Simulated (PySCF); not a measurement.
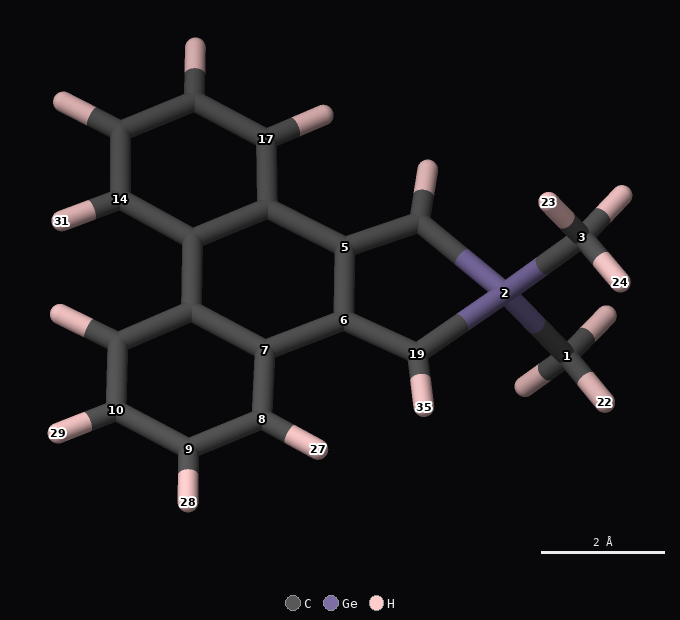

Fig. 1: The structure as given in the input (stick view, seen at a tilt; atoms are numbered from 1 in the order of the input). Sticks mark near contacts.

## Excited-state calculation of C₁₈H₁₆Ge

- system: C₁₈H₁₆Ge, SMILES [CH3][Ge]1([CH3])[CH]=c2c(c3ccccc3c3ccccc23)=[CH]1
- method: TDA B97-2/pcseg-0, vertical, gas phase, core orbitals frozen in the response, virtual orbitals cut by energy (PySCF 2.14.0)

The geometry comes from this level: GFN2-xTB.

**The input**
```
{"job": {"kind": "uv", "basis": "pcseg-0", "grid": 2, "kgrid": 1, "vcut": 2.5, "nstates": 3, "ntriplets": 0, "tda": true, "delta": [], "pop": false, "xc": "B97-2"}, "charge": 0, "multiplicity": 1}
C      4.154111     0.145040    -1.670760
Ge     3.041286    -0.321914    -0.089512
C      4.183947    -1.028221     1.377301
C      1.785356     1.067840     0.457711
C      0.514836     0.641184     0.305740
C      0.342648    -0.730974    -0.220140
C     -1.007469    -1.250196    -0.406978
C     -1.205774    -2.541766    -0.901591
C     -2.467563    -3.062496    -1.089116
C     -3.574391    -2.288892    -0.780363
C     -3.400403    -1.011773    -0.290691
C     -2.131229    -0.460963    -0.092225
C     -1.961005     0.896901     0.428130
C     -3.060556     1.698501     0.746895
C     -2.913244     2.978299     1.237871
C     -1.643947     3.499290     1.427496
C     -0.544633     2.728216     1.119679
C     -0.671130     1.429299     0.621315
C      1.474120    -1.412187    -0.493942
H      4.886756     0.900518    -1.404252
H      3.531778     0.531418    -2.471212
H      4.679505    -0.733636    -2.031871
H      3.577503    -1.280479     2.240868
H      4.708584    -1.919798     1.048183
H      4.917436    -0.284508     1.672825
H      2.030931     2.045553     0.831416
H     -0.353585    -3.155655    -1.146422
H     -2.589192    -4.064782    -1.473203
H     -4.571169    -2.681102    -0.920997
H     -4.284155    -0.439165    -0.061254
H     -4.062814     1.325833     0.612106
H     -3.786810     3.568082     1.473182
H     -1.514548     4.500390     1.811753
H      0.436944     3.147235     1.272347
H      1.471020    -2.415561    -0.880070
```

The first line tells a small driver script what to run in PySCF; the rest is the geometry in Å.

Run as:
```bash
OMP_NUM_THREADS=1 python <driver script> task.json out
```

**Log**
```
start: PBE on a coarse grid of 128249 points
cycle   1  E = -2766.9997709765  dE =  1.567e+00  |g| = 6.833e-01  |ddm| = 7.465e+00
cycle   2  E = -2766.8913238270  dE =  1.084e-01  |g| = 9.214e-01  |ddm| = 2.099e+00
cycle   3  E = -2767.1115699411  dE = -2.202e-01  |g| = 2.458e-01  |ddm| = 1.241e+00
cycle   4  E = -2767.1282130204  dE = -1.664e-02  |g| = 6.698e-02  |ddm| = 4.273e-01
cycle   5  E = -2767.1293107130  dE = -1.098e-03  |g| = 2.971e-02  |ddm| = 1.293e-01
cycle   6  E = -2767.1295373655  dE = -2.267e-04  |g| = 9.939e-03  |ddm| = 4.737e-02
final grid: 269848 points
cycle   7  E = -2768.5689273844  dE = -8.244e-03  |g| = 4.381e-02  |ddm| = 7.193e-01
cycle   8  E = -2768.5685766140  dE =  3.508e-04  |g| = 5.296e-02  |ddm| = 1.795e-01
cycle   9  E = -2768.5693300673  dE = -7.535e-04  |g| = 2.014e-02  |ddm| = 1.186e-01
cycle  10  E = -2768.5694421090  dE = -1.120e-04  |g| = 3.351e-03  |ddm| = 3.107e-02
cycle  11  E = -2768.5694426571  dE = -5.481e-07  |g| = 1.819e-03  |ddm| = 5.795e-03
cycle  12  E = -2768.5694456361  dE = -2.979e-06  |g| = 2.158e-04  |ddm| = 2.756e-03
cycle  13  E = -2768.5694457799  dE = -1.438e-07  |g| = 1.349e-04  |ddm| = 5.612e-04
cycle  14  E = -2768.5694479649  dE = -2.185e-06  |g| = 3.810e-05  |ddm| = 2.474e-04
converged SCF energy = -2768.5694479649

Static polarisability (au): isotropic 213.798, principal 102.657 242.659 296.079

Singlet excitations
state   eV       nm        f      main configurations
  1   3.3027    375.4   0.03816   H->L 0.94
  2   3.8203    324.5   0.00002   H-1->L 0.56, H->L+1 0.42
  3   4.1566    298.3   0.06850   H-2->L 0.67, H->L+2 0.31
```

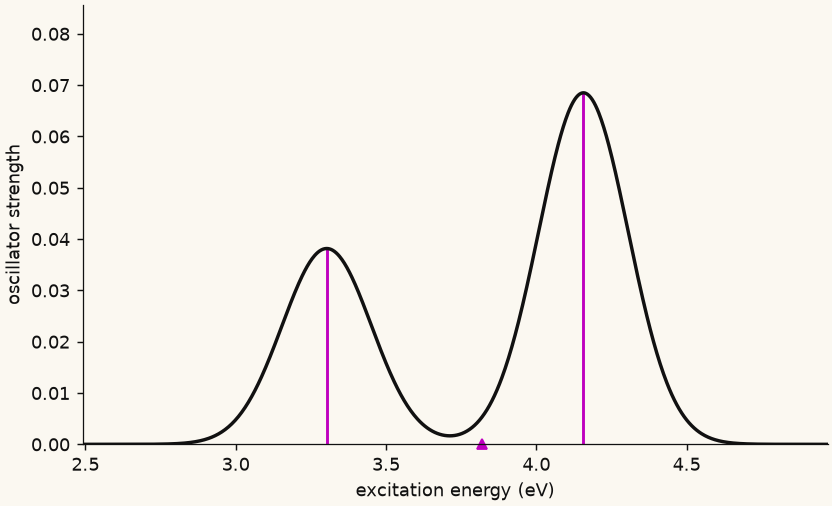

Fig. 2: Computed excitations as sticks (degenerate states added up, dark ones marked on the axis), with a Gaussian envelope of 0.35 eV full width at half maximum, scaled to the tallest. Of the 3 states the lowest lies at 3.30 eV (f = 0.038); the strongest line is at 4.16 eV, or 298 nm (f = 0.069).

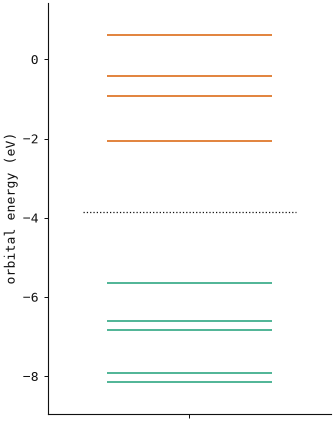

Fig. 3: Orbital energies near the frontier; the dotted line parts filled from empty levels, and levels within 0.02 eV of each other stand side by side. Highest filled −5.64 eV, lowest empty −2.05 eV, 3.59 eV apart.

**Key numbers**

```tsv
quantity	value
outcome	converged
total energy	−2768.569448 hartree
HOMO	−5.64 eV
LUMO	−2.05 eV
dipole moment	0.46 D
mean polarisability	213.80 a.u.
lowest excitation	3.30 eV
hardware	1 CPU thread, shared host
wall time	33 s
peak memory	0.68 GiB
```

**Notes**

Settings chosen away from the usual ones: B97-2/pcseg-0; 3 states, TDA, virtual cutoff 2.5; grid level 2. Spin–orbit coupling is left out, which matters for the heavy atoms.

Hardware used: one thread of Arm Neoverse V2. The machine was shared with other jobs.
